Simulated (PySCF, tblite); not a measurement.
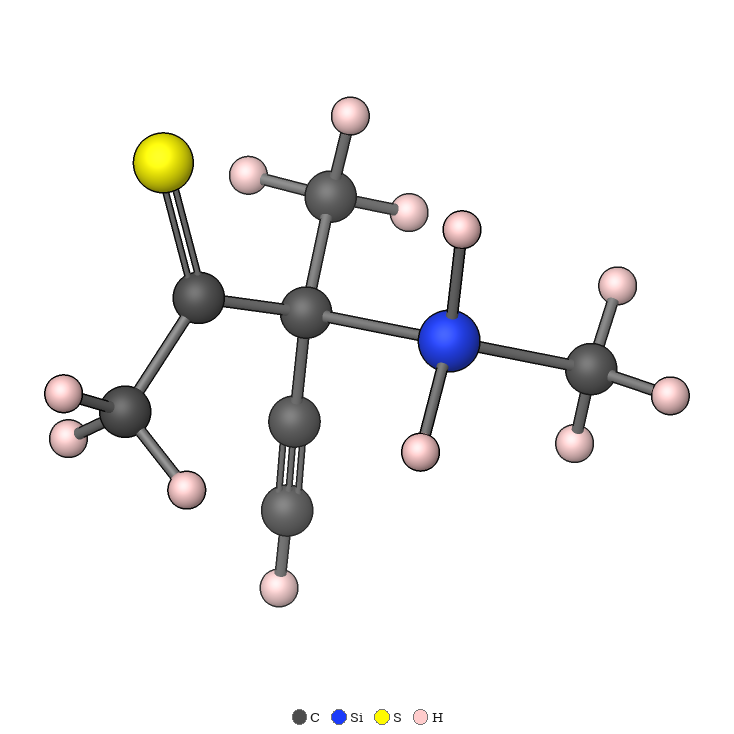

Rendered structure (ball-and-stick style). Double and triple bonds are drawn as two and three sticks.

Computed geometry: GFN2-xTB optimisation. A GFN2-xTB frequency run at this geometry shows a minimum.

> What is the molecular formula?

C₇H₁₂SSi, 21 atoms: 7 carbon, 12 hydrogen, 1 sulfur and 1 silicon.

> Describe its rings.

It has no ring.

> What is its SMILES?

C#C[C@](C)([SiH2]C)C(C)=S

More results for the same structure follow; atom numbers are the same in all pictures, views and colours differ.

### Symmetry

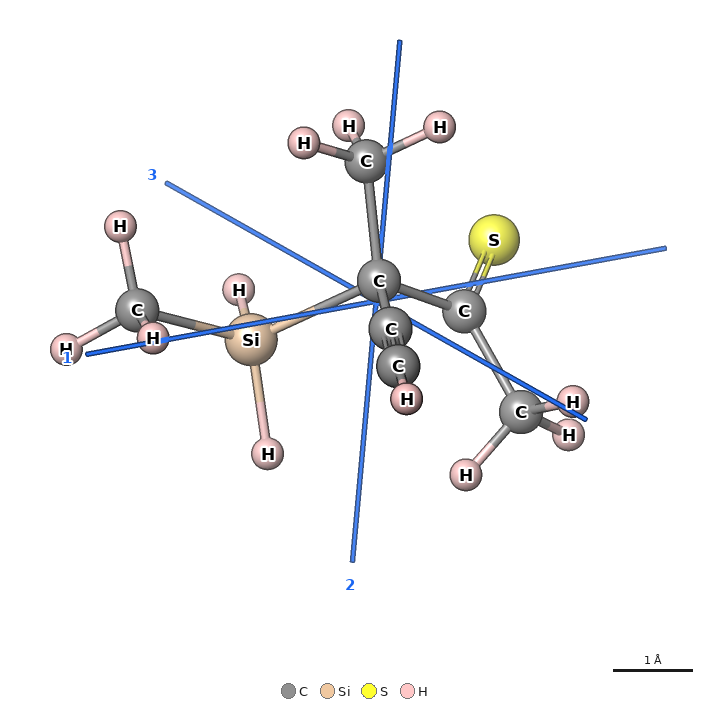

The three principal axes of inertia are drawn and numbered. Distant atoms are faded towards the background colour. A GFN2-xTB frequency run at this geometry shows a minimum. Masses are those of the most abundant isotopes; constants are for the rigid equilibrium geometry.

> Which line is the a axis (least moment of inertia), which b and which c?

a is line 1, b is line 3, c is line 2; the moments are 334, 549, 667 u Å².

> What kind of rotor is it, and what are its rotational constants in GHz?

An asymmetric top (C1): A = 1.51, B = 0.920, C = 0.757 GHz. Ray's parameter κ is −0.57, nearer the prolate limit.

### Quadrupole coupling

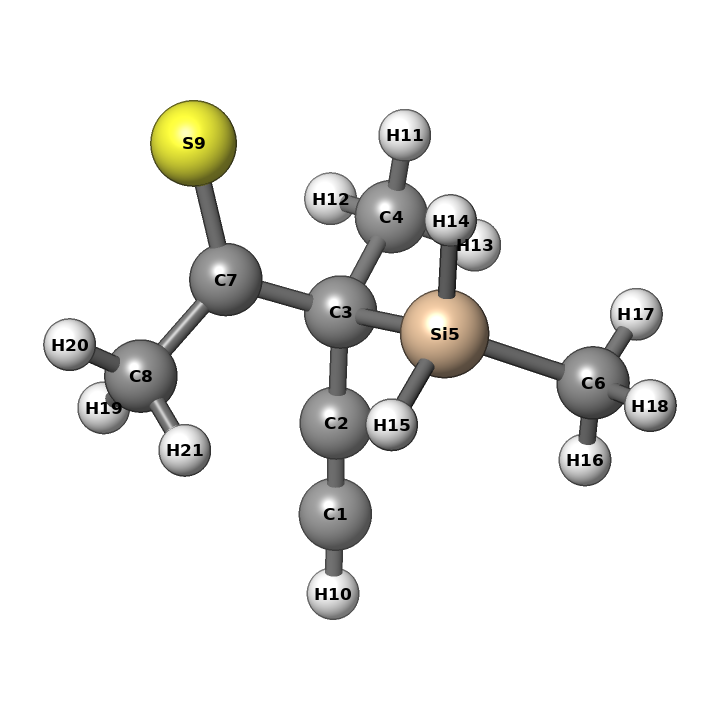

A GFN2-xTB frequency run at this geometry shows a minimum. Electric field gradients from the ground-state density, PBE0/pcSseg-1 (PySCF 2.14.0), non-relativistic apart from any core potentials.

Give the largest field-gradient component, the quadrupole coupling constant and the asymmetry for 33S at S9 (Q = −67.81 mb).

```tsv
atom	V_zz (a.u.)	e²qQ/h (MHz)	η
S9	−2.842	45.3	0.08
```

### Dipole moment

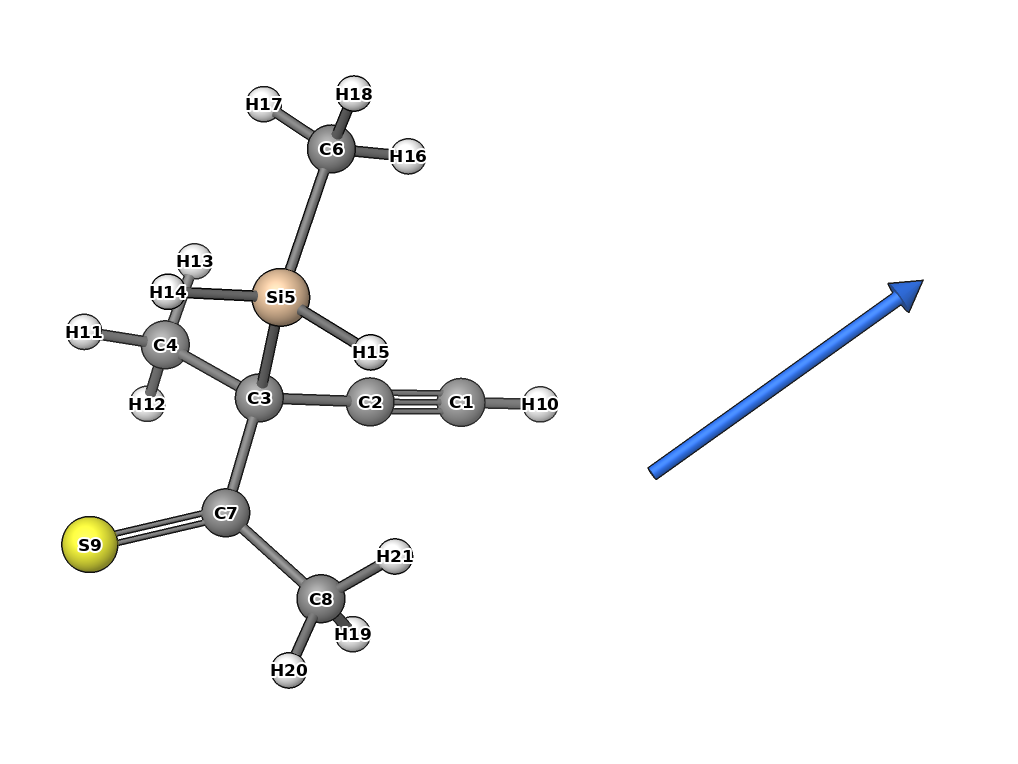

The arrow beside the molecule shows the direction of the dipole moment, from the negative to the positive end (its length means nothing). A GFN2-xTB frequency run at this geometry shows a minimum. Method: PBE0/pcSseg-1, gas phase (PySCF 2.14.0).

> How large is the dipole moment?

3.00 D; it points from the side of S9 to the side of H10, H16 (the outermost atoms at the two ends).

### NMR shielding

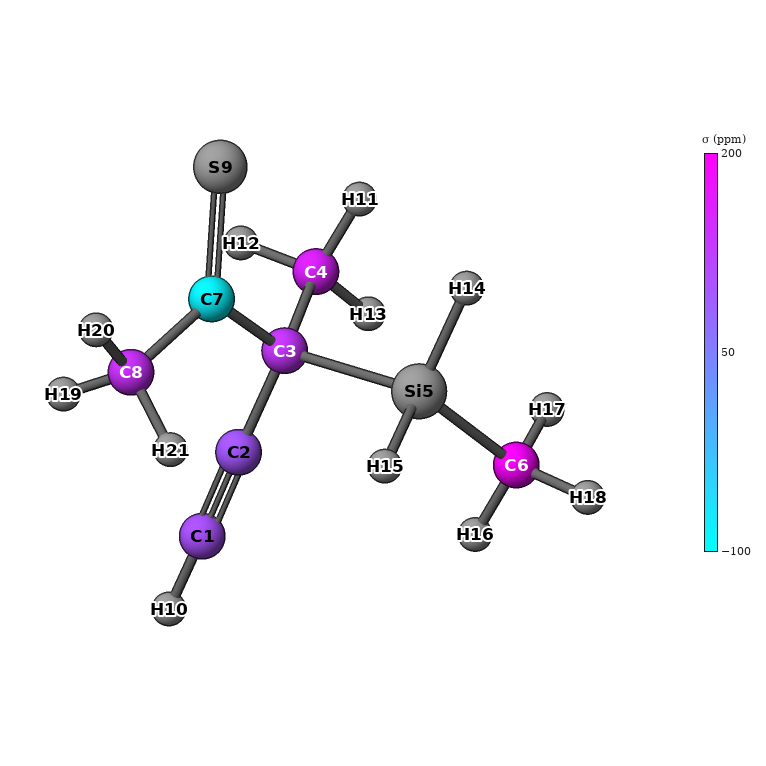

Atoms are coloured by their isotropic NMR shieldings (C only, the others grey). A GFN2-xTB frequency run at this geometry shows a minimum. Level of theory: GIAO PBE0/pcSseg-1 NMR shielding, non-relativistic, gas phase (PySCF 2.14.0).

Give the isotropic NMR shieldings of the C atoms atom by atom.

```tsv
atom	σ (ppm)
C1	102.0
C2	95.5
C3	133.7
C4	158.0
C6	193.8
C7	−86.2
C8	141.1
```

### Charges

The questions are on ESP-fitted charges. A GFN2-xTB frequency run at this geometry shows a minimum. Properties computed with PBE0/pcSseg-1, gas phase (PySCF 2.14.0).

> Which atom carries the highest charge (most positive or least negative)?

Si5 (0.57 e).

> And the lowest?

C6 (−0.66 e).

List the ESP-fitted charges.

| atom | value (e) |
| --- | --- |
| C1 | −0.39 |
| C2 | −0.25 |
| C3 | 0.55 |
| C4 | −0.28 |
| Si5 | 0.57 |
| C6 | −0.66 |
| C7 | −0.03 |
| C8 | −0.41 |
| S9 | −0.23 |
| H10 | 0.30 |
| H11 | 0.02 |
| H12 | 0.09 |
| H13 | 0.08 |
| H14 | −0.14 |
| H15 | −0.13 |
| H16 | 0.16 |
| H17 | 0.16 |
| H18 | 0.18 |
| H19 | 0.19 |
| H20 | 0.12 |
| H21 | 0.14 |

The geometry is semi-empirical. Around Si such bond lengths and angles can be off by a tenth of an ångström or more and by several degrees, and values that hang on the shape move with them.

Wall times with 21 atoms in the input: PBE0/pcSseg-1 NMR shielding in PySCF, 1.8 min, on one thread of Arm Neoverse N1. The hosts were shared, so the times are rough.
